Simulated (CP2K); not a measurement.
## NEXAFS of sulfur hexafluoride from linear-response TDDFT

Aim: the absorption lines of gas-phase sulfur hexafluoride (S L₂,₃ edge), atom by atom, and how they depend on functional, basis and the core-level correction.

Method: linear-response TDDFT with core-valence separation, all-electron GAPW, in CP2K 2026.2.

## 1. The starting structure

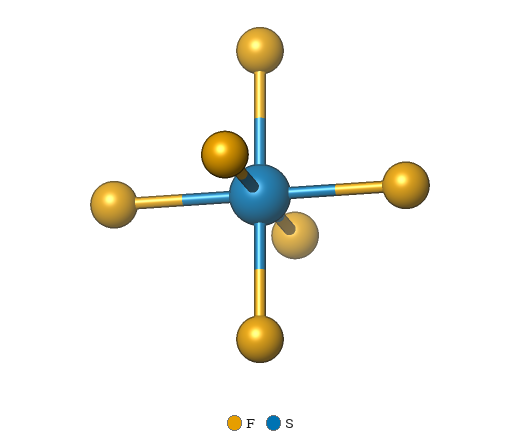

The cell as given, tilted (fluorine orange, sulfur blue).

Bond lengths: F1–S2 1.580 Å, S2–F3 1.580 Å, S2–F4 1.580 Å, S2–F5 1.580 Å, S2–F6 1.580 Å, S2–F7 1.580 Å. Angles: F1–S2–F3 180.0°, F1–S2–F4 90.0°, F1–S2–F5 90.0°, F1–S2–F6 90.0°, F1–S2–F7 90.0°, F3–S2–F4 90.0°, F3–S2–F5 90.0°, F3–S2–F6 90.0°, F3–S2–F7 90.0°, F4–S2–F5 180.0°, F4–S2–F6 90.0°, F4–S2–F7 90.0°, F5–S2–F6 90.0°, F5–S2–F7 90.0°.

## 2. Relaxing the start structure

The start structure is a rough guess, built from the bonding pattern.

Contents of run.inp:

```
&GLOBAL
  PROJECT mol
  RUN_TYPE GEO_OPT
  PRINT_LEVEL LOW
  PREFERRED_DIAG_LIBRARY SCALAPACK
&END GLOBAL
&MOTION
  &GEO_OPT
    OPTIMIZER BFGS
    MAX_ITER 60
    MAX_FORCE 6.0E-4
    MAX_DR 6.0E-3
    RMS_DR 3.0E-3
  &END GEO_OPT
&END MOTION
&FORCE_EVAL
  &DFT
    BASIS_SET_FILE_NAME BASIS_MOLOPT_UZH
    POTENTIAL_FILE_NAME POTENTIAL_UZH
    CHARGE 0
    &MGRID
      CUTOFF 320
      REL_CUTOFF 40
    &END MGRID
    &SCF
      EPS_SCF 1.0E-6
      MAX_SCF 60
    &END SCF
    &XC
      &XC_FUNCTIONAL PBE
      &END XC_FUNCTIONAL
    &END XC
  &END DFT
  &SUBSYS
    &CELL
      ABC 11 11 11
      PERIODIC XYZ
    &END CELL
    &TOPOLOGY
      &CENTER_COORDINATES
      &END CENTER_COORDINATES
    &END TOPOLOGY
    &COORD
      F     1.580000    0.000000    0.000000
      S     0.000000    0.000000    0.000000
      F    -1.580000    0.000000    0.000000
      F     0.000000    1.580000    0.000000
      F     0.000000   -1.580000    0.000000
      F     0.000000    0.000000    1.580000
      F     0.000000    0.000000   -1.580000
    &END COORD
    &KIND F
      BASIS_SET TZV2P-MOLOPT-PBE-GTH-q7
      POTENTIAL GTH-PBE-q7
    &END KIND
    &KIND S
      BASIS_SET TZV2P-MOLOPT-PBE-GTH-q6
      POTENTIAL GTH-PBE-q6
    &END KIND
  &END SUBSYS
&END FORCE_EVAL
```

Launch:

```sh
$ OMP_NUM_THREADS=2 cp2k.psmp -i run.inp -o run.out
```

Numbers of over 12 decimals in the logs are rounded to 6 here.

The program printed:

```text
 [... set-up and first SCF ...]
    11 DIIS/Diag.  0.17E-05    1.1     0.00000084      -155.6393229509 -1.89E-10
  *** SCF run converged in    11 steps ***
  Electronic density on regular grids:        -47.9999851802        0.0000148198
  Core density on regular grids:               47.9999999988       -0.0000000012
  Total charge density on r-space grids:        0.0000148186
  Total charge density g-space grids:           0.0000148186
  Overlap energy of the core charge distribution:               2.09715e-08
[...]
Total charge density on r-space grids:        0.0000120070
  Total charge density g-space grids:           0.0000120070
  Overlap energy of the core charge distribution:               1.63247e-08
  Self energy of the core charge distribution:               -410.292610
  Core Hamiltonian energy:                                    114.547784
  Hartree energy:                                             170.532149
  Exchange-correlation energy:                                -30.426883
  Total energy:                                              -155.639559
 ENERGY| Total FORCE_EVAL ( QS ) energy [hartree]           -155.639559
```

It took 53 s on 2 threads of Arm Neoverse N1, shared host; peak memory 0.73 GiB.

The optimisation converged. Bond lengths (Å): F1–S2 1.589, S2–F3 1.589, S2–F4 1.589, S2–F5 1.589, S2–F6 1.589, S2–F7 1.589.

## 3. S L₂,₃ edge, PBEh(45%), aug-cc-pVDZ

One atom of each bonding pattern is excited: S2 (bonded to 6 F).

Contents of run.inp:

```
&GLOBAL
  PROJECT mol
  RUN_TYPE ENERGY
  PRINT_LEVEL LOW
  PREFERRED_DIAG_LIBRARY SCALAPACK
&END GLOBAL
&FORCE_EVAL
  &DFT
    BASIS_SET_FILE_NAME EMSL_BASIS_SETS
    POTENTIAL_FILE_NAME POTENTIAL
    AUTO_BASIS RI_XAS MEDIUM
    CHARGE 0
    &MGRID
      CUTOFF 300
      REL_CUTOFF 50
      NGRIDS 5
    &END MGRID
    &QS
      METHOD GAPW
    &END QS
    &POISSON
      PERIODIC NONE
      PSOLVER WAVELET
    &END POISSON
    &SCF
      SCF_GUESS ATOMIC
      EPS_SCF 1.0E-07
      MAX_SCF 60
    &END SCF
    &RELATIVISTIC
      METHOD ZORA
      ZORA_TYPE MP
      TRANSFORMATION ATOM
    &END RELATIVISTIC
    &XC
      &XC_FUNCTIONAL
        &HYB_GGA_XC_PBEH
          _BETA 0.45
        &END HYB_GGA_XC_PBEH
      &END XC_FUNCTIONAL
      &HF
        FRACTION 0.45
        &MEMORY
          MAX_MEMORY 3600
        &END MEMORY
      &END HF
    &END XC
    &XAS_TDP
      &DONOR_STATES
        DEFINE_EXCITED BY_INDEX
        ATOM_LIST 2
        STATE_TYPES 2p
        N_SEARCH 11
        LOCALIZE
      &END DONOR_STATES
      TAMM_DANCOFF T
      N_EXCITED 16
      EXCITATIONS RCS_SINGLET
      EXCITATIONS RCS_TRIPLET
      SOC
      GRID S 150 200
      &KERNEL
        RI_REGION 3
        &XC_FUNCTIONAL
          &HYB_GGA_XC_PBEH
            _BETA 0.45
          &END HYB_GGA_XC_PBEH
        &END XC_FUNCTIONAL
        &EXACT_EXCHANGE
          FRACTION 0.45
        &END EXACT_EXCHANGE
      &END KERNEL
    &END XAS_TDP
    &LOCALIZE
    &END LOCALIZE
  &END DFT
  &SUBSYS
    &CELL
      ABC 12 12 12
      PERIODIC NONE
    &END CELL
    &TOPOLOGY
      &CENTER_COORDINATES
      &END CENTER_COORDINATES
    &END TOPOLOGY
    &COORD
      F     1.589398    0.000000    0.000000
      S    -0.000000   -0.000000   -0.000000
      F    -1.589398   -0.000000   -0.000000
      F     0.000000    1.589398    0.000000
      F    -0.000000   -1.589398   -0.000000
      F     0.000000    0.000000    1.589398
      F    -0.000000   -0.000000   -1.589398
    &END COORD
    &KIND F
      BASIS_SET aug-cc-pVDZ
      POTENTIAL ALL
    &END KIND
    &KIND S
      BASIS_SET aug-cc-pVDZ
      POTENTIAL ALL
    &END KIND
  &END SUBSYS
&END FORCE_EVAL
```

The program printed:

```text
[banner, memory and clock lines left out]
 [... set-up lines ...]
 [... banner ...]
 TOTAL NUMBERS AND MAXIMUM NUMBERS
  Total number of            - Atomic kinds:                                   2
                             - Atoms:                                          7
                             - Shell sets:                                    56
                             - Shells:                                        65
                             - Primitive Cartesian functions:                126
                             - Cartesian basis functions:                    179
                             - Spherical basis functions:                    165
  Maximum angular momentum of the orbital basis functions:                     2
 SCF PARAMETERS         Density guess:                                    ATOMIC
                        max_scf:                                              60
                        max_scf_history:                                       0
                        max_diis:                                              4
                        eps_scf:                                        1.00E-07
                        eps_scf_history:                                0.00E+00
                        eps_diis:                                       1.00E-01
                        eps_eigval:                                     1.00E-05
                        level_shift [a.u.]:                             0.000000
                        Mixing method:                           DIRECT_P_MIXING
                        No outer SCF
 Extrapolation method: initial_guess
 Number of electrons:                                                         70
 Number of occupied orbitals:                                                 35
 Number of molecular orbitals:                                                35
 Number of orbital functions:                                                165
 Number of independent orbital functions:                                    165
 SCF WAVEFUNCTION OPTIMIZATION
  Step     Update method      Time    Convergence         Total energy    Change
     1 P_Mix/Diag. 0.40E+00   16.4     0.47334084     -1000.3892369976 -1.00E+03
     2 P_Mix/Diag. 0.40E+00    3.2     0.24016895      -999.6222255559  7.67E-01
     3 P_Mix/Diag. 0.40E+00    3.2     0.15258155      -999.2308340397  3.91E-01
     4 P_Mix/Diag. 0.40E+00    3.1     0.09777995      -999.0282832108  2.03E-01
     5 DIIS/Diag.  0.63E-02    3.1     0.06860285      -998.9189377986  1.09E-01
     6 DIIS/Diag.  0.29E-02    3.1     0.00313693      -998.7730415596  1.46E-01
     7 DIIS/Diag.  0.66E-02    3.1     0.00519423      -998.7729284776  1.13E-04
     8 DIIS/Diag.  0.35E-03    3.1     0.00021839      -998.7730708349 -1.42E-04
     9 DIIS/Diag.  0.45E-04    3.1     0.00002125      -998.7730712473 -4.12E-07
    10 DIIS/Diag.  0.20E-04    3.1     0.00000833      -998.7730712497 -2.42E-09
    11 DIIS/Diag.  0.65E-05    3.1     0.00000300      -998.7730712503 -5.26E-10
    12 DIIS/Diag.  0.91E-06    3.1     0.00000065      -998.7730712503 -4.13E-11
    13 DIIS/Diag.  0.88E-07    3.1     0.00000008      -998.7730712503 -2.16E-12
  *** SCF run converged in    13 steps ***
  Electronic density on regular grids:        -44.6701594623       25.3298405377
  Core density on regular grids:               70.0000000000        0.0000000000
  Hard and soft densities (Lebedev):         -118.3963174039      -93.0664886590
  Total Rho_soft + Rho1_hard - Rho1_soft      -69.9999882072
  Total charge density (r-space):               0.0000117928
  Total Rho_soft + Rho0_soft (g-space):         0.0000111019
  Overlap energy of the core charge distribution:               6.44243e-08
  Self energy of the core charge distribution:               -799.323830
  Core Hamiltonian energy:                                   -258.506259
  Hartree energy:                                             102.994316
  Exchange-correlation energy:                                -15.275836
  Hartree-Fock Exchange energy:                               -38.448377
  GAPW| Exc from hard and soft atomic rho1:                   -34.212095
  GAPW| local Eh = 1 center integrals:                         43.999010
  Total energy:                                              -998.773071
  !===========================================================================!
  !                              XAS TDP                                      !
  !    Starting TDDFPT driven X-rays absorption spectroscopy calculations     !
  !===========================================================================!
  # Create and initialize the XAS_TDP environment
 LOCALIZE| The spread relative to a set of orbitals is computed
 LOCALIZE| Orbitals to be localized: Those with index between          1 and       11
 LOCALIZE| Spread defined by the Berry phase operator
 LOCALIZE| Optimal unitary transformation generated by Jacobi algorithm
  XAS_TDP| Reference calculation: Restricted Closed-Shell Kohn-Sham
  XAS_TDP| Tamm-Dancoff Approximation (TDA): On
  XAS_TDP| Transition Dipole Representation: VELOCITY
  XAS_TDP| EPS_PGF_XAS: 1.0E-05 (= EPS_PGF_ORB)
  XAS_TDP| EPS_FILTER: 1.0E-10
  XAS_TDP| Radial Grid(s) Info: Kind,  na,  nr
                                   S, 150, 200
  XAS_TDP| RI Region's Radius:  3.00 Ang
  XAS_TDP| XC Kernel Functional(s) used for the kernel:
 [... set-up lines ...]
  XAS_TDP| Exact Exchange Kernel: Yes
  EXACT_EXCHANGE| Scale: 0.450
  EXACT_EXCHANGE| Potential : Coulomb
  EXACT_EXCHANGE| EPS_SCREENING: 1.0E-08
  XAS_TDP| Overlap matrix occupation:  1.00
  # Localizing core orbitals for better identification
    Spread Functional     sum_in -w_i ln(|z_in|^2)    sum_in w_i(1-|z_in|^2)
                          sum_in w_i(1-|z_in|^2)/n
    Initial Spread (Berry) :                57.9046263041       47.5523720815
                                             4.3229429165
    Localization by iterative Jacobi rotation
    Localization  for spin   1 converged in   1049 iterations
    Spread Functional     sum_in -w_i ln(|z_in|^2)    sum_in w_i(1-|z_in|^2)
                          sum_in w_i(1-|z_in|^2)/n
    Total Spread (Berry) :                   1.0540412802        1.0518959381
                                             0.0956269035
  # Diagonalize localized MOs wrt the KS matrix in the subspace of each excited
    atom for better donor state identification.
  # Assign the relevant subset of the   11  lowest energy MOs to excited atoms
                    Associated    Associated        Distance to   MO spread (Ang^2)
  Spin  MO index    atom index     atom kind    MO center (Ang)   -w_i ln(|z_ij|^2)
     1         1             2             S          3.917E-14           3.559E-03
     1         8             2             S          4.557E-11           7.597E-02
     1         9             2             S          1.507E-11           6.784E-02
     1        10             2             S          3.257E-11           6.784E-02
     1        11             2             S          2.316E-11           6.784E-02
  # Integrating the xc kernel on the atomic grids ...
      Excited atom, natoms in RI_REGION:
                 2                    7
  # Computing the RI 3-center Coulomb integrals ...
  # Computing the RI 3-center Exchange integrals for batch    1(/   1) of 1 atoms of kind: S
  # Start of calculations for donor state of type 2p for atom   2 of kind S
    The following localized MO(s) have been associated with the donor state(s)
    based on the overlap with the components of a minimal STO basis:
                                             Spin   MO index     overlap(sum)
                                                1          9          1.12166
                                                1         10          1.11589
                                                1         11          1.00678
    The next best overlap for spin 1 is 0.00000 for MO with index    8
    Mulliken population analysis retricted to the associated MO(s) yields:
                                                  Spin  MO index     charge
                                                     1         9      1.000
                                                     1        10      1.000
                                                     1        11      1.000
    Calculations done:
    First singlet XAS excitation energy (eV):                171.807779
    First triplet XAS excitation energy (eV):                171.125876
    First SOC XAS excitation energy (eV):                    170.742083
  !===========================================================================!
  !     End of TDDFPT driven X-rays absorption spectroscopy calculations      !
  !===========================================================================!
 ENERGY| Total FORCE_EVAL ( QS ) energy [hartree]           -998.773071
```

Wall time 68 s (2 threads); peak memory 1.6 GiB.

165 basis functions. The leading line of an atom is its first one with 35 % of the strongest within 2.5 eV of its lowest line over the strength cut. The first lines with a strength over 0.0003, states within 0.01 eV together:

```tsv
atom	energy (eV)	states	strength, one atom
S2 (bonded to 6 F)	171.10	3	0.0257
	172.22	3	0.0438
	178.26	8	0.0011
	179.41	4	0.0006
	181.20	16	0.0005
	181.62	16	0.0013
	181.64	8	0.0013
```

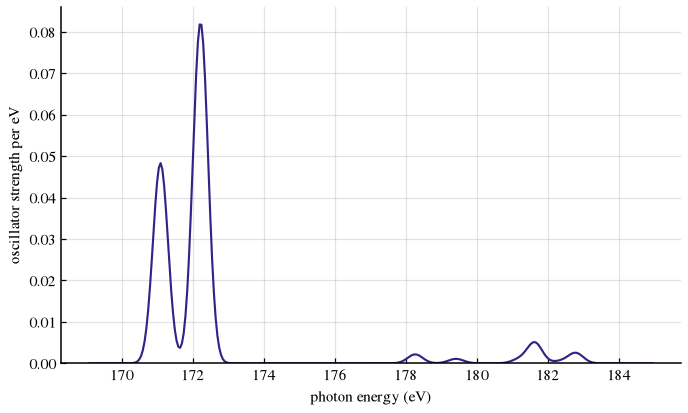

The S L₂,₃ spectrum of all atoms, Gaussian full width 0.5 eV.

## 4. GW2X correction, S L₂,₃ edge

Changed: GW2X switched on. The orbitals of the earlier run with this functional and basis are copied in, so most of the SCF is skipped.

run.inp, as its differences from that of step 3:

```diff
@@ -25,3 +25,3 @@
     &SCF
-      SCF_GUESS ATOMIC
+      SCF_GUESS RESTART
       EPS_SCF 1.0E-07
@@ -72,2 +72,4 @@
       &END KERNEL
+      &GW2X
+      &END GW2X
     &END XAS_TDP
```

The program printed:

```text
 [... SCF ...]
 Total energy:                                              -998.773071
 [...]
  # Start of calculations for donor state of type 2p for atom   2 of kind S
    The following localized MO(s) have been associated with the donor state(s)
    based on the overlap with the components of a minimal STO basis:
                                             Spin   MO index     overlap(sum)
                                                1          9          1.39502
                                                1         10          1.38728
                                                1         11          1.00793
    The next best overlap for spin 1 is 0.00000 for MO with index    8
    Mulliken population analysis retricted to the associated MO(s) yields:
                                                  Spin  MO index     charge
                                                     1         9      1.000
                                                     1        10      1.000
                                                     1        11      1.000
    - GW2X correction for donor MO with spin  1 and MO index    9:
                             iteration                convergence (eV)
                                     1                        9.408972
                                     2                        0.047829
                                     3                        0.339388
                                     4                        0.222265
[...]
Final GW2X shift for this donor MO (eV):   3.205594
    - GW2X correction for donor MO with spin  1 and MO index   10:
                             iteration                convergence (eV)
[...]
Final GW2X shift for this donor MO (eV):   3.205594
    - GW2X correction for donor MO with spin  1 and MO index   11:
                             iteration                convergence (eV)
[...]
4                        0.222265
                                     5                       -0.001128
      Final GW2X shift for this donor MO (eV):   3.205594
    Calculations done:
    First singlet XAS excitation energy (eV):                175.013376
    First triplet XAS excitation energy (eV):                174.331473
    First SOC XAS excitation energy (eV):                    173.947664
    Ionization potentials for XPS (GW2X + SOC):              183.293924
                                                             182.139608
                                                             182.139608
  !===========================================================================!
  !     End of TDDFPT driven X-rays absorption spectroscopy calculations      !
  !===========================================================================!
 ENERGY| Total FORCE_EVAL ( QS ) energy [hartree]           -996.277601
```

Run time: 34 s. Hardware: 2 threads; peak memory 1.6 GiB; 59 s of CPU time.

The closing ENERGY line (-996.278 Ha) differs from the SCF total energy (-998.773 Ha); it is printed after the GW2X step and isn't used here.

The lowest line over the strength cut lies at 174.30 eV, against 171.10 eV (PBEh(45%), aug-cc-pVDZ).

Core ionisation energies at this level: S2 182.14/182.14/183.29 eV; the 2p½ level lies 1.15 eV above the 2p3/2 pair.

## 5. Another basis, S L₂,₃ edge

Changed: basis from aug-cc-pVDZ to 6-311G**.

run.inp, as its differences from that of step 3:

```diff
@@ -95,3 +95,3 @@
     &KIND F
-      BASIS_SET aug-cc-pVDZ
+      BASIS_SET 6-311G**
       POTENTIAL ALL
@@ -99,3 +99,3 @@
     &KIND S
-      BASIS_SET aug-cc-pVDZ
+      BASIS_SET 6-311G**
       POTENTIAL ALL
```

The program printed:

```text
 [... SCF ...]
 Total energy:                                              -998.908365
 [...]
  # Start of calculations for donor state of type 2p for atom   2 of kind S
    The following localized MO(s) have been associated with the donor state(s)
    based on the overlap with the components of a minimal STO basis:
                                             Spin   MO index     overlap(sum)
                                                1          9          1.62117
[...]
1        11      1.000
    Calculations done:
    First singlet XAS excitation energy (eV):                170.485838
    First triplet XAS excitation energy (eV):                169.715142
    First SOC XAS excitation energy (eV):                    169.326485
  !===========================================================================!
  !     End of TDDFPT driven X-rays absorption spectroscopy calculations      !
  !===========================================================================!
 ENERGY| Total FORCE_EVAL ( QS ) energy [hartree]           -998.908365
```

Elapsed: 52 s, on 2 threads; peak memory 1.2 GiB.

The lowest line over the strength cut lies at 169.71 eV, against 171.10 eV (PBEh(45%), aug-cc-pVDZ).

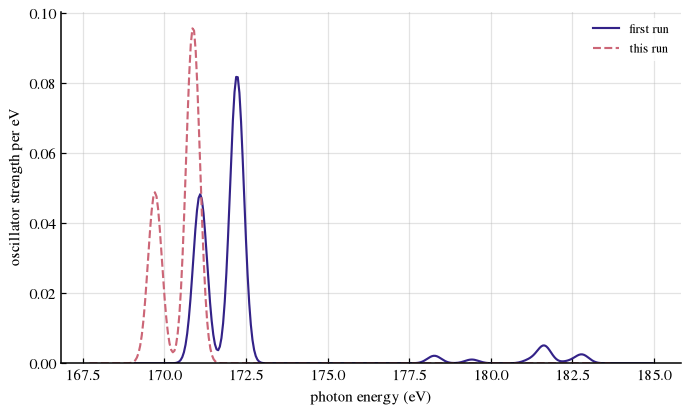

This run beside the first.

## 6. The S L₂,₃ edge level by level

```tsv
level	exact exchange (%)	S2 (eV)
PBEh(45%)	45	171.1
PBEh(45%) + GW2X	45	174.3
```

First maxima of the broadened partial spectra.

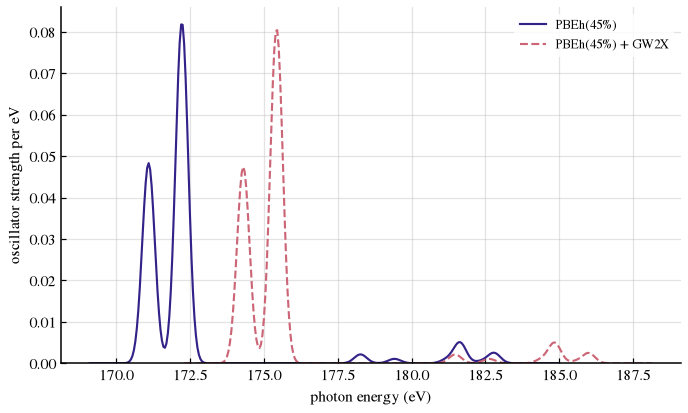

The spectrum at each level.

## 7. Results

```yaml
s_l_edge_leading_lines_pbeh_45_gw2x: S2 174.30 eV
```

In words: Lines are vertical, at one geometry, with no vibrational structure. GW2X ionisation energies and lines can be off by 1 to 2 eV either way, and a good line position may hide errors that cancel. Rydberg lines, and the discretised continuum above threshold, depend on the basis and the box.

[Banner, clock and machine lines of the logs are left out without a mark of their own.]

[Logs are printed without paths, hosts, clocks, repeated set-up lines and the standing remarks that a program may print on its own settings, such as how far it seeks lower states.]

[Hosts, paths, dates, database ids (printed as entryN), source tags and the programs' standing remarks are cut or masked in the printed files.]
